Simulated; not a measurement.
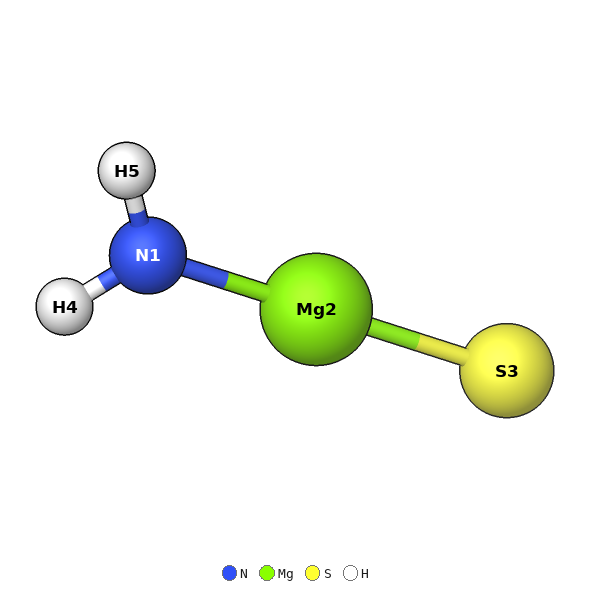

Atoms carry their numbers in the input. The species has charge −1 and is a spin singlet. Computed geometry: PBE0-D4/def2-TZVPD optimisation. No frequency run is at hand to confirm it as a minimum.

Estimate the angles Mg2–N1–H4, H4–N1–H5, N1–Mg2–S3.

```json
{"angle": "Mg2–N1–H4", "degrees": "126.7"}
{"angle": "H4–N1–H5", "degrees": "106.6"}
{"angle": "N1–Mg2–S3", "degrees": "180.0"}
```

The PBE0-D4/def2-TZVPD relaxation behind this (5 atoms in its input) took 18 s of wall time on 2 threads of Arm Neoverse V2. The host was shared, and the program was a development build.
